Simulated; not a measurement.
## Geometry relaxation of C2H4F2 (charge +1)

The run: geometry relaxation of C2H4F2, charge +1, multiplicity 2. Method and program: HF/STO-3G, UHF.

The geometry was optimised with HF/STO-3G. Figures and captions count atoms from 1; the log counts them from 0 in places.

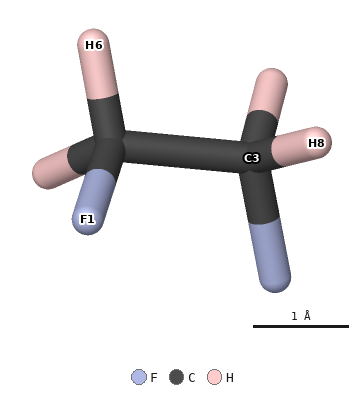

The starting structure (stick view, seen at a tilt; atoms are numbered from 1 in the order of the input).

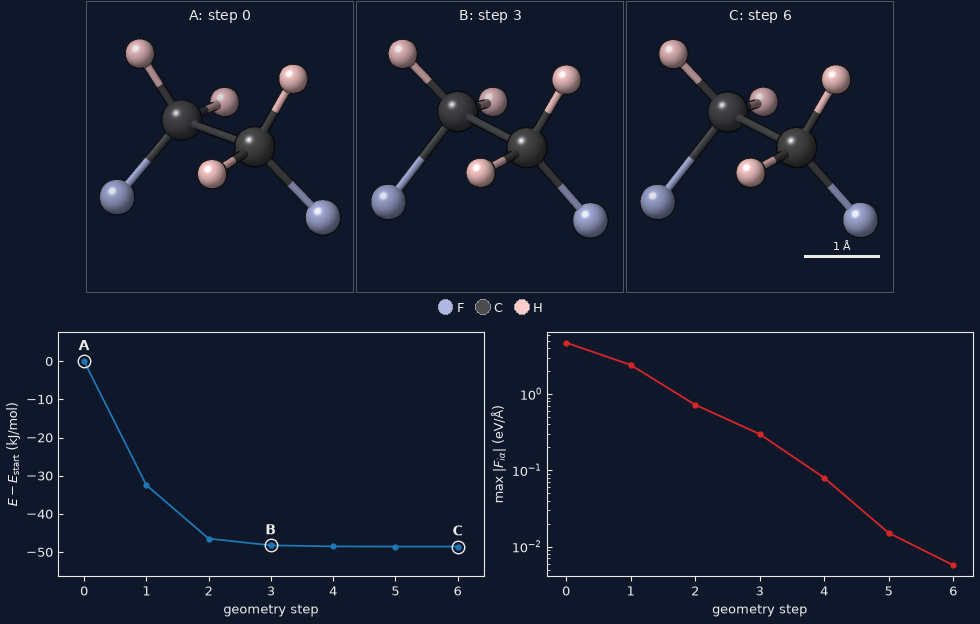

Frames of the relaxation (ball-and-stick view, seen at a tilt) above the curves, on which the letters mark them (the first geometry is step 0 here and step 1 in the log).

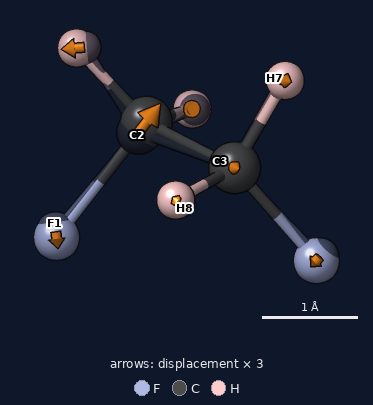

Start (faint) and end (solid) with the displacements as orange arrows, magnified 3 times (ball-and-stick view, seen at a tilt). The two geometries are laid on each other by the best rigid fit. The largest move after the best rigid fit is that of C2, 0.14 Å. By element the largest moves are C 0.14 Å, H 0.09 Å, F 0.07 Å. Among the contacts that change: F1–C2 1.384 → 1.564 Å, C3–F4 1.384 → 1.375 Å, C2–H5 1.099 → 1.105 Å, C2–C3 1.560 → 1.565 Å. Among the angles that change: F1–C2–H5 109.9° → 101.4°, C3–C2–H5 109.1° → 116.2°, C3–C2–H6 108.5° → 115.5°. After 6 geometry steps the energy has fallen by 48.6 kJ/mol. The largest force component goes from 4.7 to 0.0057 eV/Å. (Atoms are counted from 1 in the order of the input.)

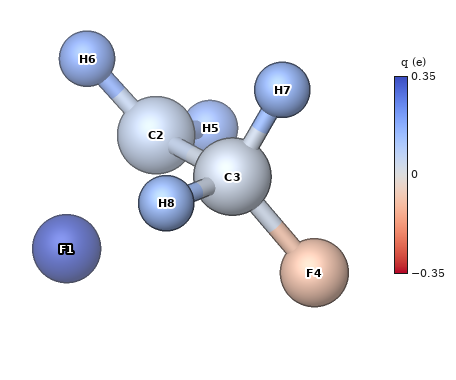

Mulliken charges, as the colour of each atom (ball-and-stick view, seen at a tilt; atoms are numbered from 1 in the order of the input). By element: F −0.09 to +0.34, C +0.04 to +0.06 and H +0.13 to +0.19 e.

The input that produced these results follows, with the program's output.

**Input file**
```yaml
crystal:
  periodic: [false, false, false]
  atoms:
    - symbol: F
      position_ang: [-1.336605, 0.804190, 0.891449]
    - symbol: C
      position_ang: [-0.134683, 0.740759, 0.208031]
    - symbol: C
      position_ang: [0.214613, -0.725124, -0.195656]
    - symbol: F
      position_ang: [-0.623901, -1.187774, -1.194929]
    - symbol: H
      position_ang: [-0.185856, 1.360931, -0.697403]
    - symbol: H
      position_ang: [0.675282, 1.129708, 0.840096]
    - symbol: H
      position_ang: [1.257157, -0.751621, -0.540956]
    - symbol: H
      position_ang: [0.134003, -1.371080, 0.689378]
basis:
  gaussian: {orbitals: STO-3G}
total_charge: 1
relax: {}
magnetization: {spin_polarized: true, initial_magnetization: 1}
hamiltonian: {xc: hf}
```

Launch command:
```bash
dft run molecule.yaml --threads 1 --pin off --max-ram 3480MiB --events-out events.jsonl --progress --plain --runs-dir runs
```

**What the program printed**
```
The last accepted step is kept in runs//last_step.txt (removed where the run ends without a failure and the disk answers)
Functional definition: HF
  name "HF"
  exchange = exact_x
  correlation = 0
371 factors; integrals over basis functions are off by at most 8.9e-6 eV
mean field evaluation 1: about -7418.2508 eV, gradient 2.7e1 eV
mean field evaluation 2: about -7418.4028 eV, gradient 2.7e1 eV
mean field evaluation 4: about -7424.2910 eV, gradient 2.1e0 eV
mean field evaluation 8: about -7424.5049 eV, gradient 2.9e-1 eV
mean field evaluation 16: about -7424.5183 eV, gradient 2.0e-2 eV
mean field evaluation 32: about -7425.1155 eV, gradient 2.2e-4 eV
mean field evaluation 64: about -7424.9942 eV, gradient 4.1e-2 eV
mean field evaluation 96: about -7425.1153 eV, gradient 5.7e-2 eV
mean field evaluation 128: about -7420.5141 eV, gradient 1.2e1 eV
mean field -7425.11545295 eV, -272.8679599721 hartree, gradient 9.1e-6 eV, S^2 0.755012; 5 other end points of the search recorded, 0 dependent functions left out
the calculation of the forces begins
reference -7425.11545295 eV, -272.8679599721 hartree; 17, 16 occupied and 7, 8 virtual orbitals, 371 factors
WARN: the results are in doubt because the forces break the atoms' symmetry
relax step   1: F+E_penalty+E_count = -7425.11545295 eV  Δ(F+E_penalty+E_count) = +0.000e0 eV  max|allowed force component| = 4.718e0 eV/Å  Δτ_max = 0.0000 Å  (275 SCF iters, accepted)
these checks for a lower state are left out or cut short: starts, cluster_reference, orbital_swaps, neighbouring_geometries, increment
371 factors; integrals over basis functions are off by at most 1.4e-5 eV
mean field evaluation 160: about -7425.4517 eV, gradient 1.5e-5 eV
mean field -7425.45174585 eV, -272.8803185079 hartree, gradient 5.6e-6 eV, S^2 0.754250; 0 other end points of the search recorded, 0 dependent functions left out
the calculation of the forces begins
reference -7425.45174585 eV, -272.8803185079 hartree; 17, 16 occupied and 7, 8 virtual orbitals, 371 factors
relax step   2: F+E_penalty+E_count = -7425.45174585 eV  Δ(F+E_penalty+E_count) = -3.363e-1 eV  max|allowed force component| = 2.411e0 eV/Å  Δτ_max = 0.0750 Å  (54 SCF iters, accepted)
these checks for a lower state are left out or cut short: starts, cluster_reference, orbital_swaps, neighbouring_geometries, increment
371 factors; integrals over basis functions are off by at most 1.3e-5 eV
mean field -7425.59700749 eV, -272.8856567749 hartree, gradient 9.3e-8 eV, S^2 0.754139; 0 other end points of the search recorded, 0 dependent functions left out
the calculation of the forces begins
reference -7425.59700749 eV, -272.8856567749 hartree; 17, 16 occupied and 7, 8 virtual orbitals, 371 factors
relax step   3: F+E_penalty+E_count = -7425.59700749 eV  Δ(F+E_penalty+E_count) = -1.453e-1 eV  max|allowed force component| = 7.244e-1 eV/Å  Δτ_max = 0.0732 Å  (85 SCF iters, accepted)
these checks for a lower state are left out or cut short: starts, cluster_reference, orbital_swaps, neighbouring_geometries, increment
371 factors; integrals over basis functions are off by at most 1.4e-5 eV
mean field evaluation 192: about -7425.6154 eV, gradient 5.1e-6 eV
mean field -7425.61536326 eV, -272.8863313370 hartree, gradient 8.5e-8 eV, S^2 0.754231; 0 other end points of the search recorded, 0 dependent functions left out
the calculation of the forces begins
reference -7425.61536326 eV, -272.8863313370 hartree; 17, 16 occupied and 7, 8 virtual orbitals, 371 factors
relax step   4: F+E_penalty+E_count = -7425.61536326 eV  Δ(F+E_penalty+E_count) = -1.836e-2 eV  max|allowed force component| = 2.993e-1 eV/Å  Δτ_max = 0.0257 Å  (85 SCF iters, accepted)
these checks for a lower state are left out or cut short: starts, cluster_reference, orbital_swaps, neighbouring_geometries, increment
371 factors; integrals over basis functions are off by at most 1.4e-5 eV
mean field -7425.61829739 eV, -272.8864391644 hartree, gradient 4.8e-8 eV, S^2 0.754257; 0 other end points of the search recorded, 0 dependent functions left out
the calculation of the forces begins
reference -7425.61829739 eV, -272.8864391644 hartree; 17, 16 occupied and 7, 8 virtual orbitals, 371 factors
relax step   5: F+E_penalty+E_count = -7425.61829739 eV  Δ(F+E_penalty+E_count) = -2.934e-3 eV  max|allowed force component| = 7.998e-2 eV/Å  Δτ_max = 0.0124 Å  (86 SCF iters, accepted)
these checks for a lower state are left out or cut short: starts, cluster_reference, orbital_swaps, neighbouring_geometries, increment
371 factors; integrals over basis functions are off by at most 1.4e-5 eV
mean field -7425.61865542 eV, -272.8864523215 hartree, gradient 3.1e-8 eV, S^2 0.754231; 0 other end points of the search recorded, 0 dependent functions left out
the calculation of the forces begins
reference -7425.61865542 eV, -272.8864523215 hartree; 17, 16 occupied and 7, 8 virtual orbitals, 371 factors
relax step   6: F+E_penalty+E_count = -7425.61865542 eV  Δ(F+E_penalty+E_count) = -3.580e-4 eV  max|allowed force component| = 1.513e-2 eV/Å  Δτ_max = 0.0042 Å  (84 SCF iters, accepted)
these checks for a lower state are left out or cut short: starts, cluster_reference, orbital_swaps, neighbouring_geometries, increment
371 factors; integrals over basis functions are off by at most 1.4e-5 eV
mean field evaluation 224: about -7425.6187 eV, gradient 4.0e-4 eV
mean field -7425.61866960 eV, -272.8864528428 hartree, gradient 8.0e-8 eV, S^2 0.754228; 0 other end points of the search recorded, 0 dependent functions left out
the calculation of the forces begins
reference -7425.61866960 eV, -272.8864528428 hartree; 17, 16 occupied and 7, 8 virtual orbitals, 371 factors
relax step   7: F+E_penalty+E_count = -7425.61866960 eV  Δ(F+E_penalty+E_count) = -1.418e-5 eV  max|allowed force component| = 5.723e-3 eV/Å  Δτ_max = 0.0010 Å  (82 SCF iters, accepted)
371 factors; integrals over basis functions are off by at most 1.4e-5 eV
mean field evaluation 256: about -7425.5203 eV, gradient 1.5e0 eV
mean field evaluation 288: about -7424.1694 eV, gradient 7.5e0 eV
mean field evaluation 320: about -7425.5171 eV, gradient 1.2e0 eV
mean field evaluation 352: about -7415.2657 eV, gradient 2.9e1 eV
mean field evaluation 384: about -7423.6632 eV, gradient 7.7e-4 eV
mean field -7425.61866960 eV, -272.8864528428 hartree, gradient 5.2e-8 eV, S^2 0.754228; 6 other end points of the search recorded, 0 dependent functions left out
the calculation of the forces begins
reference -7425.61866960 eV, -272.8864528428 hartree; 17, 16 occupied and 7, 8 virtual orbitals, 371 factors
Total energy: -7425.61866960 eV, -272.8864528428 hartree
Atom 0 at    -1.393683     0.772377     0.882659 Å, force    -0.003227     0.000429     0.003388 eV/Å
Atom 1 at    -0.016466     0.743378     0.142416 Å, force    -0.000244    -0.001774    -0.002663 eV/Å
Atom 2 at     0.221719    -0.762732    -0.208125 Å, force     0.004840     0.001675     0.004132 eV/Å
Atom 3 at    -0.667024    -1.180962    -1.170985 Å, force    -0.004367    -0.002198    -0.005723 eV/Å
Atom 4 at    -0.212549     1.418163    -0.710316 Å, force     0.001429    -0.000330     0.000230 eV/Å
Atom 5 at     0.649617     1.161798     0.918375 Å, force     0.001188    -0.000245    -0.000217 eV/Å
Atom 6 at     1.265896    -0.787036    -0.565575 Å, force     0.001194     0.000727     0.000038 eV/Å
Atom 7 at     0.152501    -1.364998     0.711562 Å, force    -0.000813     0.001718     0.000815 eV/Å
Dipole moment:     0.216912     0.725992     0.551165 e Å
```

**Trajectory as extended XYZ (Å, eV, eV/Å), 7 frames, from step=1 to step=7**
```
8
Properties=species:S:1:pos:R:3:forces:R:3 step=1 energy=-7425.11545
F    -1.3366    0.8042    0.8914   -3.0574   0.0133   1.7123
C    -0.1347    0.7408    0.2080    4.7181   0.9406  -2.6736
C     0.2146   -0.7251   -0.1957   -0.9570  -2.2441  -0.4193
F    -0.6239   -1.1878   -1.1949    0.1539   0.4229   0.3467
H    -0.1859    1.3609   -0.6974   -0.7992   0.2103  -0.0835
H     0.6753    1.1297    0.8401   -0.3060   0.0299   0.7769
H     1.2572   -0.7516   -0.5410    0.1981   0.6430   0.1208
H     0.1340   -1.3711    0.6894    0.0496  -0.0160   0.2197
8
Properties=species:S:1:pos:R:3:forces:R:3 step=2 energy=-7425.45175
F    -1.3302    0.7669    0.8691   -2.0095   0.1291   1.1054
C    -0.0720    0.7554    0.1694    2.4112  -0.1556  -1.1117
C     0.2032   -0.7660   -0.1897   -0.0700   0.1307  -0.4810
F    -0.6514   -1.1805   -1.1867    0.1253   0.0564   0.2436
H    -0.2096    1.3962   -0.7223   -0.1627  -0.0636   0.1626
H     0.6789    1.1445    0.8851   -0.3094   0.0127   0.0101
H     1.2504   -0.7196   -0.5362   -0.0112  -0.2332   0.0533
H     0.1307   -1.3968    0.7114    0.0264   0.1234   0.0178
8
Properties=species:S:1:pos:R:3:forces:R:3 step=3 energy=-7425.59701
F    -1.3851    0.7568    0.8800   -0.2369   0.0979   0.1266
C    -0.0324    0.7583    0.1548    0.7244  -0.6296  -0.4398
C     0.2213   -0.7694   -0.2115    0.0451   0.6377   0.4059
F    -0.6653   -1.1785   -1.1711   -0.1222  -0.0849  -0.1715
H    -0.2111    1.4147   -0.7182   -0.1067   0.0417   0.1878
H     0.6634    1.1644    0.9164   -0.2459   0.0017  -0.0788
H     1.2694   -0.7839   -0.5655   -0.1277  -0.0166   0.0568
H     0.1399   -1.3625    0.7150    0.0699  -0.0478  -0.0871
8
Properties=species:S:1:pos:R:3:forces:R:3 step=4 energy=-7425.61536
F    -1.3917    0.7672    0.8758   -0.0301   0.0011   0.0363
C    -0.0114    0.7504    0.1423   -0.0524  -0.2840  -0.0166
C     0.2235   -0.7687   -0.2098   -0.0090   0.2993   0.0279
F    -0.6719   -1.1818   -1.1702    0.0755   0.0303   0.0662
H    -0.2186    1.4266   -0.7079    0.0804  -0.0375   0.0036
H     0.6487    1.1711    0.9242    0.0012  -0.0339  -0.0757
H     1.2684   -0.7968   -0.5672   -0.0493  -0.0048  -0.0134
H     0.1529   -1.3679    0.7128   -0.0163   0.0295  -0.0281
8
Properties=species:S:1:pos:R:3:forces:R:3 step=5 energy=-7425.61830
F    -1.3983    0.7717    0.8821    0.0800   0.0032  -0.0300
C    -0.0163    0.7423    0.1425   -0.0188   0.0241   0.0184
C     0.2226   -0.7628   -0.2077   -0.0025   0.0156   0.0518
F    -0.6678   -1.1776   -1.1687   -0.0473  -0.0510  -0.0662
H    -0.2108    1.4174   -0.7103   -0.0188  -0.0036  -0.0016
H     0.6507    1.1613    0.9168   -0.0150   0.0072   0.0336
H     1.2660   -0.7869   -0.5666    0.0170   0.0013  -0.0009
H     0.1538   -1.3655    0.7119    0.0056   0.0033  -0.0051
8
Properties=species:S:1:pos:R:3:forces:R:3 step=6 energy=-7425.61866
F    -1.3942    0.7717    0.8823    0.0057   0.0036  -0.0016
C    -0.0162    0.7433    0.1427   -0.0068  -0.0007  -0.0121
C     0.2217   -0.7627   -0.2083   -0.0121  -0.0021   0.0025
F    -0.6678   -1.1810   -1.1710    0.0151   0.0063   0.0135
H    -0.2117    1.4177   -0.7104   -0.0039   0.0026   0.0038
H     0.6497    1.1619    0.9186   -0.0002  -0.0021   0.0030
H     1.2658   -0.7866   -0.5659    0.0017  -0.0039  -0.0025
H     0.1527   -1.3643    0.7119    0.0006  -0.0037  -0.0067
8
Properties=species:S:1:pos:R:3:forces:R:3 step=7 energy=-7425.61867
F    -1.3937    0.7724    0.8827   -0.0032   0.0004   0.0034
C    -0.0165    0.7434    0.1424   -0.0002  -0.0018  -0.0027
C     0.2217   -0.7627   -0.2081    0.0048   0.0017   0.0041
F    -0.6670   -1.1810   -1.1710   -0.0044  -0.0022  -0.0057
H    -0.2125    1.4182   -0.7103    0.0014  -0.0003   0.0002
H     0.6496    1.1618    0.9184    0.0012  -0.0002  -0.0002
H     1.2659   -0.7870   -0.5656    0.0012   0.0007   0.0000
H     0.1525   -1.3650    0.7116   -0.0008   0.0017   0.0008
```

**Summary**

- outcome: converged
- total energy: −272.886453 hartree
- basis functions: 24
- largest force: 0.008 eV/Å
- ⟨S²⟩: 0.754
- SCF solution under orbital rotations: stable
- hardware: 1 thread of INTEL XEON PLATINUM @ 2.10GHz (Emerald Rapids), 24 GiB of memory available, shared host
- wall time: 3.3 s
- peak memory: 0.11 GiB
